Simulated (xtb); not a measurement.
# SnGeH6O (SMILES [GeH3][O][SnH3]): GFN2-xTB

What is the vertical singlet–triplet gap of SnGeH6O at GFN2-xTB? 

Program for the calculation: xtb 6.7.1.

4 further runs of the same task are left out: 1 that didn't finish, 3 set aside as unsound or not needed.

### 1 Starting point

SnGeH6O: 9 atoms, total charge 0, spin state singlet. SMILES: `[GeH3][O][SnH3]`. The shape was relaxed beforehand at GFN2-xTB.

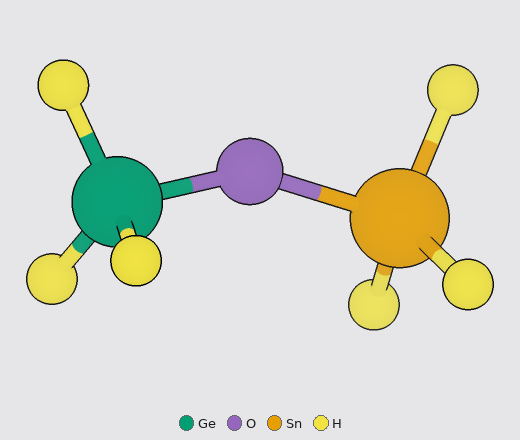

Viewed from a chosen angle; germanium teal, oxygen purple, tin amber, hydrogen yellow.

### 2 Energy and gradient at GFN2-xTB

Contents of struc.xyz:

```xyz
9
start
Ge    -0.79353600     1.18319100    -1.02364600
O      0.35290200     0.13886100    -0.27402800
Sn     0.84481000    -1.21429000     1.03421400
H     -1.88488900     0.34378400    -1.61964300
H      0.02012000     1.88978700    -2.05829700
H     -1.34881300     2.10998600     0.01691900
H      2.45440100    -1.37177000     0.68199300
H     -0.07606400    -2.55977500     0.69235500
H      0.51946900    -0.56617300     2.53303300
```

Command:

```bash
$ xtb --gfn 2 --grad --json --parallel 1 -- struc.xyz > xtb.out
```

The log of the run:

```text
* xtb version 6.7.1
[...]
          :  # basis functions                  30          :
[...]
          :  # electrons                        20          :
[...]
          :  Hamiltonian                  GFN2-xTB          :
[...]
          :  net charge                          0          :
          :  unpaired electrons                  0          :
[...]
   *** convergence criteria satisfied after 12 iterations ***
[...]
         ::                     SUMMARY                     ::
         :::::::::::::::::::::::::::::::::::::::::::::::::::::
         :: total energy             -11.143244180578 Eh    ::
         :: gradient norm              0.000861416021 Eh/a0 ::
         :: HOMO-LUMO gap              5.969780396050 eV    ::
         ::.................................................::
         :: SCC energy               -11.182261034560 Eh    ::
         :: -> isotropic ES            0.034690667248 Eh    ::
         :: -> anisotropic ES         -0.009740503161 Eh    ::
         :: -> anisotropic XC         -0.000894331175 Eh    ::
         :: -> dispersion             -0.004664314273 Eh    ::
         :: repulsion energy           0.039016853982 Eh    ::
         :: add. restraining           0.000000000000 Eh    ::
         :: total charge               0.000000000000 e     ::
         :::::::::::::::::::::::::::::::::::::::::::::::::::::
[...]
        10        2.0000           -0.4178253             -11.3696 (HOMO)
        11                         -0.1984399              -5.3998 (LUMO)
[...]
     #   Z          covCN         q      C6AA      α(0)
     1  32 Ge       3.670     0.231   167.210    23.224
     2   8 O        1.555    -0.458    22.078     6.339
     3  50 Sn       3.648     0.182   325.800    32.939
     4   1 H        0.938    -0.040     3.851     3.068
     5   1 H        0.939    -0.025     3.527     2.936
     6   1 H        0.938    -0.039     3.840     3.064
     7   1 H        0.935     0.057     2.237     2.338
     8   1 H        0.933     0.046     2.363     2.404
     9   1 H        0.934     0.047     2.360     2.402
[...]
     #   Z sym  total        # sym  WBO       # sym  WBO       # sym  WBO
 ---------------------------------------------------------------------------
     1  32 Ge   3.645 --     2 O    1.170     4 H    0.842     6 H    0.841
                             5 H    0.834
     2   8 O    2.284 --     1 Ge   1.170     3 Sn   0.822
     3  50 Sn   2.898 --     2 O    0.822     8 H    0.711     9 H    0.711
                             7 H    0.710
     4   1 H    0.998 --     1 Ge   0.842
     5   1 H    0.999 --     1 Ge   0.834
     6   1 H    0.998 --     1 Ge   0.841
     7   1 H    0.997 --     3 Sn   0.710     9 H    0.109     8 H    0.109
     8   1 H    0.998 --     3 Sn   0.711     7 H    0.109     9 H    0.109
     9   1 H    0.998 --     3 Sn   0.711     7 H    0.109     8 H    0.109
 ---------------------------------------------------------------------------
[...]
molecular dipole:
                 x           y           z       tot (Debye)
 q only:        0.183      -0.716       0.722
   full:       -0.078      -0.372       0.441       1.479
molecular quadrupole (traceless):
[...]
          | TOTAL ENERGY              -11.143244180578 Eh   |
          | GRADIENT NORM               0.000861416021 Eh/α |
          | HOMO-LUMO GAP               5.969780396050 eV   |
           -------------------------------------------------
[...]
```

Standard error:

```text
normal termination of xtb
```

Wall time 0.03 s (1 thread of Intel Xeon 6975P-C (Granite Rapids), shared host).

### 3 The triplet, same level

Contents of detailed.inp:

```
$scc
   broydamp=0.2
$end
```

Contents of input.sdf:

```

     RDKit          3D

  9  8  0  0  0  0  0  0  0  0999 V2000
   -0.7935    1.1832   -1.0236 Ge  0  0  0  0  0  4  0  0  0  0  0  0
    0.3529    0.1389   -0.2740 O   0  0  0  0  0  0  0  0  0  0  0  0
    0.8448   -1.2143    1.0342 Sn  0  0  0  0  0  4  0  0  0  0  0  0
   -1.8849    0.3438   -1.6196 H   0  0  0  0  0  0  0  0  0  0  0  0
    0.0201    1.8898   -2.0583 H   0  0  0  0  0  0  0  0  0  0  0  0
   -1.3488    2.1100    0.0169 H   0  0  0  0  0  0  0  0  0  0  0  0
    2.4544   -1.3718    0.6820 H   0  0  0  0  0  0  0  0  0  0  0  0
   -0.0761   -2.5598    0.6924 H   0  0  0  0  0  0  0  0  0  0  0  0
    0.5195   -0.5662    2.5330 H   0  0  0  0  0  0  0  0  0  0  0  0
  2  1  1  0
  3  2  1  0
  4  1  1  0
  5  1  1  0
  6  1  1  0
  7  3  1  0
  8  3  1  0
  9  3  1  0
M  END
$$$$
```

Command:

```bash
$ xtb --grad --uhf 2 --cma -I detailed.inp -- input.sdf > xtb.out 2> xtb.err
```

The log of the run, shortened:

```text
* xtb version 6.7.1
[...]
          :  # basis functions                  30          :
[...]
          :  # electrons                        20          :
[...]
          :  Hamiltonian                  GFN2-xTB          :
[...]
          :  net charge                          0          :
          :  unpaired electrons                  2          :
[...]
   *** convergence criteria satisfied after 26 iterations ***
[...]
         ::                     SUMMARY                     ::
         :::::::::::::::::::::::::::::::::::::::::::::::::::::
         :: total energy             -10.901736420473 Eh    ::
         :: gradient norm              0.172615270140 Eh/a0 ::
         :: HOMO-LUMO gap              0.392063439322 eV    ::
         ::.................................................::
         :: SCC energy               -10.940755807598 Eh    ::
         :: -> isotropic ES            0.018600678083 Eh    ::
         :: -> anisotropic ES         -0.006084297640 Eh    ::
         :: -> anisotropic XC          0.000678604166 Eh    ::
         :: -> dispersion             -0.004791363757 Eh    ::
         :: repulsion energy           0.039019387125 Eh    ::
         :: add. restraining           0.000000000000 Eh    ::
         :: total charge               0.000000000000 e     ::
         :::::::::::::::::::::::::::::::::::::::::::::::::::::
[...]
        11        0.9995           -0.1823931              -4.9632 (HOMO)
        12        0.0005           -0.1679851              -4.5711 (LUMO)
[...]
molecular dipole:
                 x           y           z       tot (Debye)
 q only:       -0.250       0.313       0.002
   full:       -0.802       0.347       0.002       2.221
molecular quadrupole (traceless):
[...]
          | TOTAL ENERGY              -10.901736420473 Eh   |
          | GRADIENT NORM               0.172615270140 Eh/α |
          | HOMO-LUMO GAP               0.392063439322 eV   |
           -------------------------------------------------
[...]
```

Standard error:

```text
normal termination of xtb
```

Wall time 0.03 s (1 thread of Intel Xeon 6975P-C (Granite Rapids), shared host).

### 4 Results

Level: GFN2-xTB.

```
                                        quantity          value
                           singlet: total energy   -11.14324 Eh
                          singlet: dipole moment         1.48 D
                            singlet: HOMO energy      -11.37 eV
                            singlet: LUMO energy       -5.40 eV
                          singlet: HOMO–LUMO gap        5.97 eV
                      singlet: dispersion energy  -12.25 kJ/mol
               singlet: largest force on an atom     0.030 eV/Å
         singlet: mean polarisability (D4 model)     78.7 bohr³
                           triplet: total energy   -10.90174 Eh
                          triplet: dipole moment         2.22 D
            triplet: HOMO energy (partly filled)       -4.96 eV
                            triplet: LUMO energy       -4.57 eV
                      triplet: dispersion energy  -12.58 kJ/mol
               triplet: largest force on an atom     5.044 eV/Å
         triplet: mean polarisability (D4 model)     79.2 bohr³
vertical energy of the triplet above the singlet       6.572 eV
```

What this shows: The method runs without spin polarisation, so open shells lack the exchange term that lowers high spin: such gaps come out too high and can have the wrong sign. At this shape the triplet lies 6.57 eV (634 kJ/mol) above the singlet. Mulliken charges (singlet) run from -0.46 on O2 to +0.23 on Ge1.
